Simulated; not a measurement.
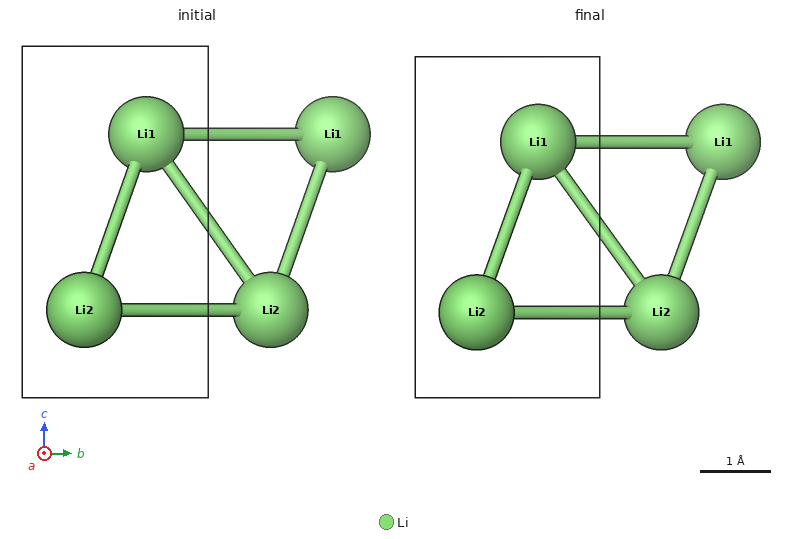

The structure of crystalline Li (built on the hcp type) (coarse preliminary run) before (left) and after (right) a relaxation, at one scale.

The picture is a ball-and-stick view of the cell of the calculation, repeated 1 × 2 × 1 with one cell outlined, seen along the a axis.

Theory: DFT PBE, scalar-relativistic, plane waves, PAW. (plane-wave cutoff 420 eV; k-point mesh 8 × 8 × 4; occupations gaussian; smearing width 0.05 eV; no spin polarisation; cell and atoms relaxed; force threshold 0.03 eV/Å; at most 60 steps)

Question: Summarise the run.

Answer: The energy falls by 2.5 meV per atom in 2 accepted moves (3 points after the start). All forces vanish by symmetry, so only the cell relaxes. Pressure: −0.59 GPa at the start and 0.01 GPa at the end. The SCF was repeated once at an unchanged geometry on a basis and grid sized afresh for the cell, which shifted the energy by less than 0.05 meV per atom at most. The atoms keep their places relative to the cell (all moves are under 0.005 Å). Cell: a = b 3.109 → 3.081 Å (−0.9 %), c 5.078 → 4.930 Å (−2.9 %). Volume −4.6 %. Some distances before and after: Li1–Li2 3.109 → 3.040 Å, Li1–Li1 3.109 → 3.081 Å. The space group stays P6_3/mmc (No. 194).

The PBE cell relaxation behind this (2 atoms in its input) took 0.74 s of wall time on 4 threads (processor not recorded). The program was a development build.
